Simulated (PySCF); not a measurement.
**r2SCAN/STO-6G run of P2H4 (SMILES PP)**

Aim: the vertical ionisation energy of P2H4 at r2SCAN/STO-6G, from 2 runs. The job is set up through a Python script.

The calculation is run with PySCF 2.14.0.

6 further runs of the same task are left out: 6 set aside as unsound or not needed.

**1. The structure to begin with**

The species is P2H4 (6 atoms), meant as a singlet with charge 0. As SMILES, `PP`. The shape is that of a PBE0-D4/def2-TZVP optimisation. This is one conformer, not always the lowest.

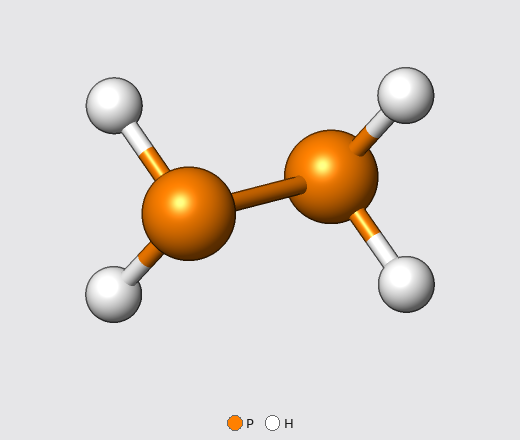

Viewed from a chosen angle; phosphorus orange, hydrogen white.

**2. The energy at r2SCAN/STO-6G**

The input, input.py:

```python
# PP
from pyscf import gto, dft

molecule = gto.M(
    atom=[
    ('P', (0.365100, -1.048800, -0.082300)),
    ('P', (-0.365200, 1.049100, 0.078100)),
    ('H', (-0.497000, -1.521600, 0.945000)),
    ('H', (-0.572100, -1.392900, -1.094900)),
    ('H', (0.502800, 1.524600, -0.942900)),
    ('H', (0.566400, 1.389600, 1.097000)),
],
    verbose=4,
    charge=0,
    basis='sto-6g',
    max_memory=1860,
)

myscf = dft.RKS(molecule)
myscf.xc = 'r2scan'
myscf.conv_tol = 1e-10
myscf.grids.level = 5
myscf.kernel()
if not myscf.converged:
    myscf = myscf.newton().run(myscf.mo_coeff, myscf.mo_occ)

e_final = myscf.e_tot
print('E(%s) = %.9f' % ('R2SCAN', e_final))
```

On the command line:

```console
$ OMP_NUM_THREADS=1 python input.py
```

What it wrote:

```text
PySCF version 2.14.0

[... 69 lines left out ...]
converged SCF energy = -682.625794922211
E(R2SCAN) = -682.625794922
```

Wall time 4.8 s (1 thread of Arm Neoverse V1, shared host); peak memory 0.21 GiB.

**3. The doublet cation**

The input, mol.xyz:

```xyz
6
H4P2
P      0.365100    -1.048800    -0.082300
P     -0.365200     1.049100     0.078100
H     -0.497000    -1.521600     0.945000
H     -0.572100    -1.392900    -1.094900
H      0.502800     1.524600    -0.942900
H      0.566400     1.389600     1.097000
```

The input, input.py:

```python
from pyscf import gto, dft

system = gto.M(
    atom='mol.xyz',
    spin=1,
    basis='sto-6g',
    charge=1,
    max_memory=1860,
    verbose=4,
)

ks = dft.UKS(system)
ks.xc = 'r2scan'
ks.conv_tol = 1e-10
ks.grids.level = 5
ks.kernel()
if not ks.converged:
    ks = ks.newton().run(ks.mo_coeff, ks.mo_occ)

energy = ks.e_tot
print('E = %.10f Eh' % energy)
```

On the command line:

```console
$ OMP_NUM_THREADS=1 python input.py
```

What it wrote:

```text
PySCF version 2.14.0

[... 58 lines left out ...]
WARN: HOMO -0.228874295567089 >= LUMO -0.228874295567091
[... 42 lines left out ...]
converged SCF energy = -682.386680070755  <S^2> = 0.75514327  2S+1 = 2.0051367
E = -682.3866800708 Eh
```

Run time: 11 s. Hardware: 1 thread of Arm Neoverse V1, shared host; peak memory 0.23 GiB.

**4. Outcome**

Level: r2SCAN/STO-6G.

| quantity | value |
| --- | --- |
| singlet P2H4: total energy | -682.62579 Eh |
| singlet P2H4: dipole moment | 0.00 D |
| singlet P2H4: HOMO energy | -2.74 eV |
| singlet P2H4: LUMO energy | 4.29 eV |
| singlet P2H4: HOMO–LUMO gap | 7.03 eV |
| doublet cation: total energy | -682.38668 Eh |
| doublet cation: HOMO energy (highest over α and β) | -11.75 eV |
| doublet cation: LUMO energy (lowest over α and β) | -10.14 eV |
| doublet cation: ⟨S²⟩ | 0.755 |
| vertical ionisation energy (to the doublet cation) | 6.507 eV |

What this shows: Removing an electron at fixed nuclei costs 6.51 eV (628 kJ/mol). −ε(HOMO) before ionisation, 2.74 eV, is 3.77 eV below this ionisation energy. In a minimal basis such a difference can be off by several eV, whatever the method. Mulliken charges (singlet P2H4) run from -0.09 on H3 to +0.18 on P1; they depend strongly on the basis.
